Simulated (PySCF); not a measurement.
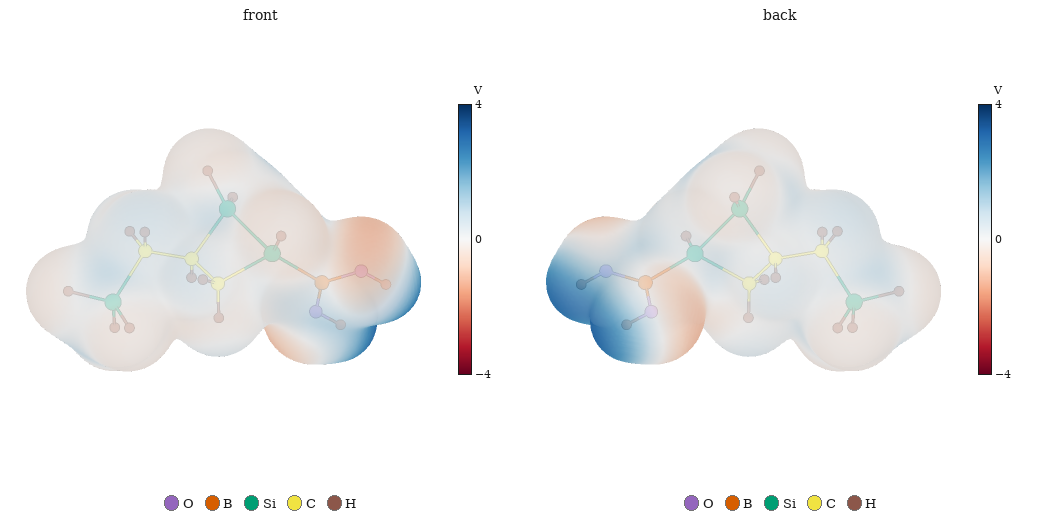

Figure 1: C$_{3}$H$_{13}$BO$_{2}$Si$_{3}$. The electrostatic potential painted on the density surface at 0.002 e/bohr³, seen from the front and from behind; red is negative and blue positive.

Geometry: GFN2-xTB.

All numbers below come from PySCF, PBE0/pcSseg-1, SCF density, gas phase, non-relativistic.

```xyz
22

O     4.3202   -0.5686    0.9891
B     3.0944   -0.8772    0.5009
O     2.8467   -2.0060   -0.2031
Si    1.6590    0.4266    0.7736
C    -0.1688   -0.2063    0.8576
C    -0.7418    0.3063   -0.4841
C    -2.1592    0.8562   -0.3652
Si   -3.4395   -0.4388    0.1775
Si    0.6398    1.5514   -1.0065
H     5.0408   -1.1866    0.8388
H     3.5711   -2.6173   -0.3581
H     1.9019    1.3156    1.9358
H    -0.6963    0.2685    1.6852
H    -0.3062   -1.2809    0.9791
H    -0.7633   -0.5267   -1.1945
H    -2.1551    1.6945    0.3359
H    -2.4601    1.2694   -1.3317
H    -4.7785    0.1593    0.1623
H    -3.4117   -1.5699   -0.7549
H    -3.1745   -0.9310    1.5306
H     0.1817    2.9398   -0.8506
H     0.9890    1.4411   -2.4332
```

> Where is the surface potential most negative and most positive?

The most negative region (about −1.2 V) lies over O1, the most positive (about +3.0 V) over H10 and H11. O1 is a likely acceptor of a hydrogen bond.

Time and hardware: the PBE0/pcSseg-1 NMR shielding run behind this (22 atoms in its input) took 69 s of wall time on one thread of Intel Xeon Platinum 8488C, with a peak memory of 1.1 GiB. The host was shared with other jobs, which can slow a run.
